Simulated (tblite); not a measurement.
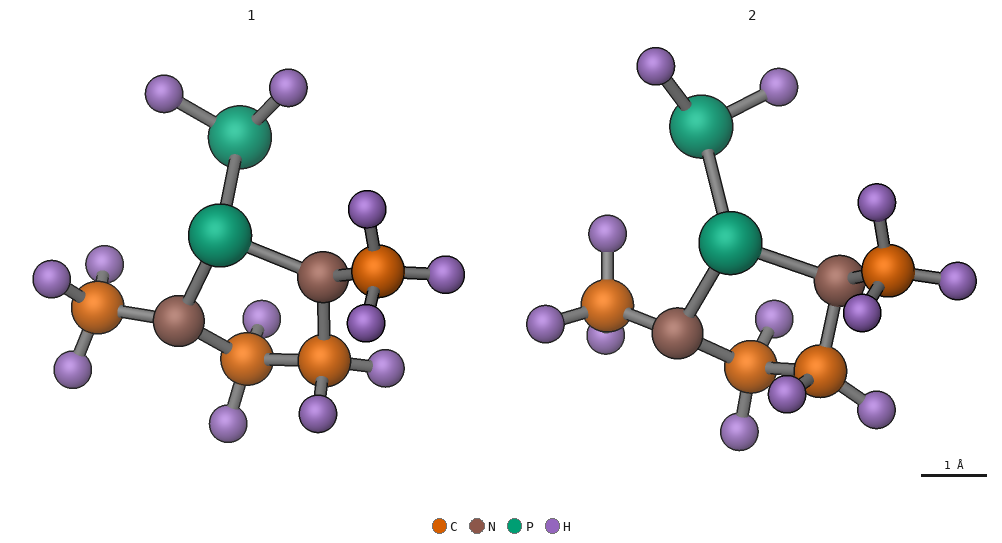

Two geometries of C4H12N2P2, drawn at one scale. One is the start of a relaxation, the other its converged end. Style: ball-and-stick. Shown at a tilt.

The calculation used tblite, GFN2-xTB geometry optimisation, gas phase. 

> Which geometry has the lower energy?

Structure 1 is the relaxed one. The energy falls by 197.0 kJ/mol in 104 geometry steps. An H atom moves most after the best rigid fit: 1.07 Å. By element the largest moves are H 1.07 Å, P 0.74 Å, N 0.34 Å, C 0.26 Å. Near-neighbour distances that change, for instance: N–P 1.815 → 1.713 Å, H–P 1.451 → 1.389 Å, P–P 2.185 → 2.223 Å, C–H 1.123 → 1.089 Å. Among the angles between lasting bonds that change: P–P–H 111.9° → 89.6°, H–P–H 110.4° → 91.9°, N–P–P 112.8° → 95.4°. Groups turn about C–N by about 50°.

Cost: the GFN2-xTB geometry optimisation behind this (20 atoms in its input) took 0.72 s on one thread of Arm Neoverse V2, with a peak memory of 0.18 GiB. The host was shared with other jobs.
